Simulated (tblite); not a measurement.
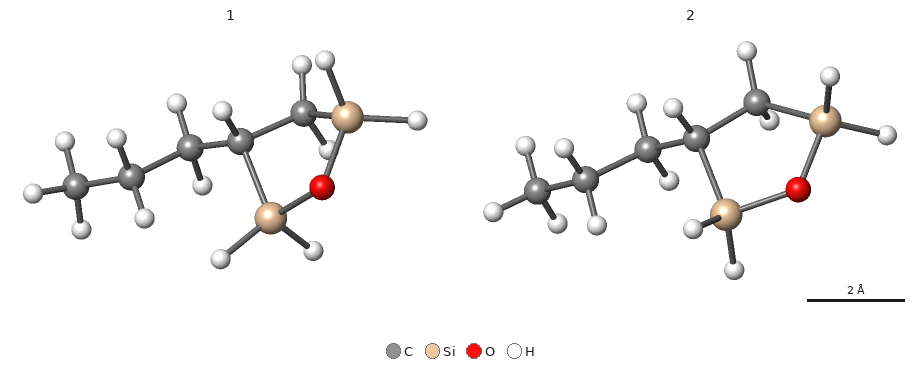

Two geometries of C5H14OSi2, drawn at one scale. One is the start of a relaxation, the other its converged end. A ball-and-stick model, seen at a tilt.

The calculation used GFN2-xTB geometry optimisation, gas phase in tblite. 

### Which geometry has the lower energy?

Structure 2 is the relaxed one. After 112 geometry steps the energy has fallen by 124.3 kJ/mol. The largest move after the best rigid fit is that of an H atom, 1.28 Å. By element the largest moves are H 1.28 Å, O 0.54 Å, Si 0.46 Å, C 0.33 Å. Some distances before and after: O–Si 1.732 → 1.638 Å, C–Si 1.860 → 1.915 Å, C–C 1.474 → 1.528 Å, C–H 1.127 → 1.093 Å. Bond angles that change, for instance: Si–O–Si 101.3° → 119.8°, C–C–Si 97.2° → 107.8°, H–C–H 115.7° → 106.3°. Groups turn about C–Si by about 40°, C–C by about 25°, O–Si by about 25°. The run took 1.8 s on 1 thread of Arm Neoverse N1 (shared host).
